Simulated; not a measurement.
# Li3Y2Rh: a trial structure relaxed

Aim: relax Li3Y2Rh from this start, ScCo3B2 type (P6/mmm, No. 191), and see where it ends.

Program: an electronic-structure code. Level of theory: DFT PBE, scalar-relativistic, plane waves, PAW. These are calculated values, not measurements.

### 1 The starting structure

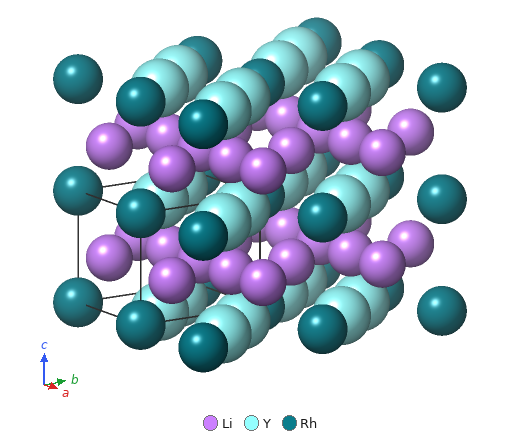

The starting structure, seen slightly off an axis (lithium purple, yttrium teal, rhodium blue). 2×2×2 cells are drawn. Atoms on the faces are drawn again on the opposite ones.

Coordinates:

```
CELL_PARAMETERS angstrom
5.76053 0.00000 0.00000
-2.88026 4.98876 0.00000
0.00000 0.00000 3.50769
ATOMIC_POSITIONS crystal
Li 0.50000 0.00000 0.50000
Li 0.50000 0.50000 0.50000
Li 0.00000 0.50000 0.50000
Y 0.33333 0.66667 0.00000
Y 0.66667 0.33333 0.00000
Rh 0.00000 0.00000 0.00000
```

This is candidate A: ScCo3B2 type (P6/mmm, No. 191).

### 2 Quick check of gap, pressure and forces (candidate A)

Input file input.yaml:

```yaml
crystal:
  lattice:
    - [5.7605276184, 0.0, 0.0]
    - [-2.8802638092, 4.9887632567, 0.0]
    - [0.0, 0.0, 3.5076882767]
  atoms:
    - { symbol: Li, position: [0.5, 0.0, 0.5] }
    - { symbol: Li, position: [0.5, 0.5, 0.5] }
    - { symbol: Li, position: [0.0, 0.5, 0.5] }
    - { symbol: "Y", position: [0.3333333333, 0.6666666667, 0.0] }
    - { symbol: "Y", position: [0.6666666667, 0.3333333333, 0.0] }
    - { symbol: Rh, position: [0.0, 0.0, 0.0] }
basis:
  ecutwfc: 420
kpoints:
  mp_grid: { grid: [6, 6, 6] }
hamiltonian:
  xc: pbe
scf:
  occupations: { method: gaussian, width: 0.1 }
  lower_state_search: "off"
output:
  forces: true
  stress: true
  eigenvalues: true
```

On the command line:

```bash
dft run input.yaml --threads 1 --pin off --max-ram 2560MiB --backend cpu --events-out ev --progress --plain --runs-dir out
```

What it wrote, shortened:

```text
[...]
SCF converged after 8 iterations
Free energy (F): -14706.050236 eV
[...]
E sigma→0 (E₀):  -14706.034118 eV
Entropy (-TS):   -0.032237 eV (-5.373 meV/atom)
Fermi energy:    10.456138 eV
[...]
--- Forces (eV/Å), atoms counted from 1 ---
  atom   1  Li    -0.00000000     0.00000000     0.00000000
  atom   2  Li    -0.00000000     0.00000000     0.00000000
  atom   3  Li     0.00000000     0.00000000     0.00000000
  atom   4  Y     -0.00000000     0.00000000     0.00000000
  atom   5  Y      0.00000000    -0.00000000     0.00000000
  atom   6  Rh     0.00000000     0.00000000     0.00000000
[...]
--- Stress (GPa, compression-positive) ---
        4.698671      -0.000000       0.000000
       -0.000000       4.698671       0.000000
        0.000000       0.000000      32.481896
  P = ⅓ Tr σ = 13.9597 GPa (139.597 kbar)
--- Band table (eV; the first three rows and the last of 28) ---
[...]
```

It took 7 s on 1 thread of Arm Neoverse V1, shared host; peak memory 0.38 GiB.

Read-out: pressure 14.0 GPa, largest force 0.00 eV/Å, gap on this mesh none (metal). With stress or forces this large, a rough relaxation on a coarse mesh goes ahead of the careful one.

(Continued in part 2 of 3.)
